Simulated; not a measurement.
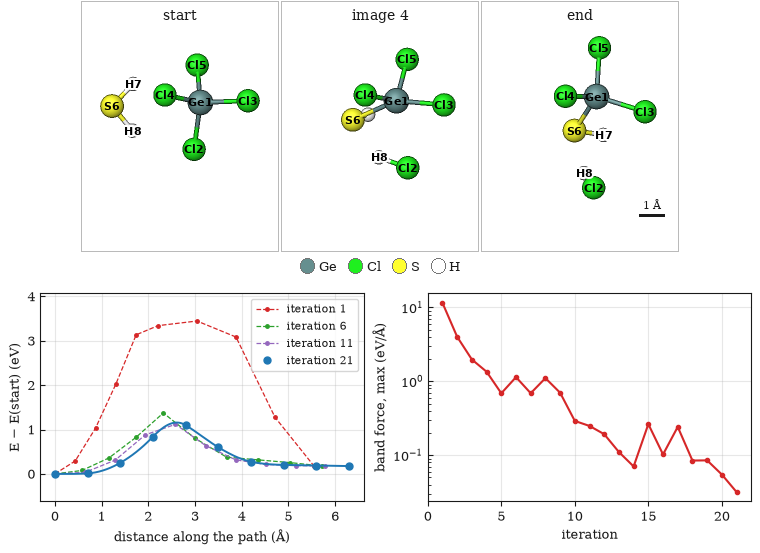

NEB run on GeH$_{2}$SCl$_{4}$, made up at the start of GeCl₄ and H2S. Images are numbered from 0 (start) to 9 (end). The plot follows the band through its iterations. Style: ball-and-stick. Shown at a tilt.

Method: RKS BLYP-D4/def2-SVP. Run with 8 movable images; no climbing image; force threshold 0.05 eV/Å; iteration limit 60; starting path through a guess of the saddle point.

Did the band converge, and can the barrier be trusted?

The run is converged, with reservations. The band converged in 21 iterations. The largest component of the band force went from 12 to 0.032 eV/Å. No image climbed, so unless symmetry puts the highest image on the saddle point, the true maximum along this path can be higher. The first iteration put the highest image at 3.45 eV. The highest point, image 4, lies 1.10 eV above the start and 0.92 eV above the end; the end is at +0.18 eV relative to the start.

Limits of the set-up: the start holds two separate molecules, 2.9 Å apart at their closest, whose relative position is a soft coordinate.

The run took 4.9 min on 4 threads of Arm Neoverse V1 (shared host), peak memory 0.23 GiB.
